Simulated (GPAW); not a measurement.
# Polarising RhI3 monolayer with a field along the normal

The dipole of the cell at several fields, atoms fixed. What does the strongest field give, and what length does the slope stand for?

**Method.** GPAW 26.7.0, plane waves (400 eV), PAW setups, PBE, 6×6 mesh, a dipole layer in the vacuum; geometry relaxed without an applied field with GPAW. The cell's area is 41.79 Å², and e/ε0 = 180.95 V Å.

What came out, but for one run:

```
field (V/Å)  dipole (e Å)
       −0.2       −0.2458
       −0.1       −0.1229
      −0.05       −0.0614
       0.05        0.0614
        0.1        0.1229
        0.2        0.2458
        0.3             ?
```

Q: What is the dipole at 0.3 V/Å?

A: A line through the 6 points has the slope α = 1.229 e Å per V/Å and the intercept p₀ = 0.0000 e Å (r.m.s. residual 2.8e−05). At 0.3 V/Å it gives p = 0.0000 + 1.229 × 0.3 = 0.3687 e Å; the run gives 0.3689 e Å, so the response stays linear to 0.1 % of the induced part. Dividing by ε0 and the area: α/(ε0 A) = 1.229 × 180.95 / 41.79 = 5.32 Å, against 3.03 Å between the outer nuclei. For a gapped layer this length is t(1 − 1/ε), so it fixes ε only once a thickness t is chosen.

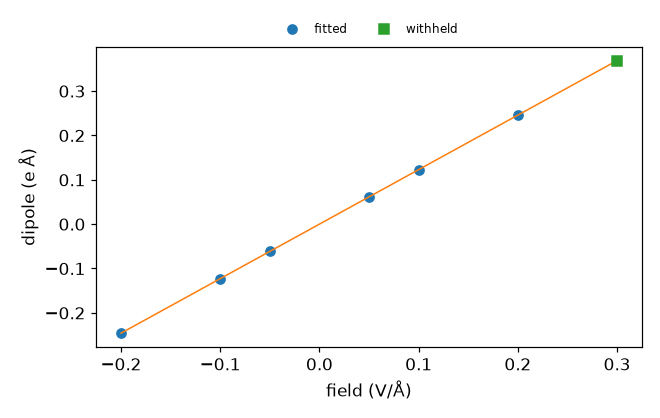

The line and the withheld run.

Caveats: This is the electronic response alone; ions that move would add to it in polar layers. No run was spin-polarised, so magnetic states weren't tested. Spin-orbit coupling is left out, which matters for the heavier atoms here.

Wall times in the study that this comes from, which may hold more runs than are used here (GPAW, PBE, RhI3, 8 atoms, k-mesh 6×6), all on 1 thread of Arm Neoverse V1, shared host:

| run | cutoff | runs | wall time |
| --- | --- | --- | --- |
| relaxation | 600 eV | 1 | 35 min |
| whole script | 400 eV | 8 | 4 to 13 min each |

[Logs are printed without paths, hosts, clocks, repeated set-up lines and the standing remarks that a program may print on its own settings, such as how far it seeks lower states.]
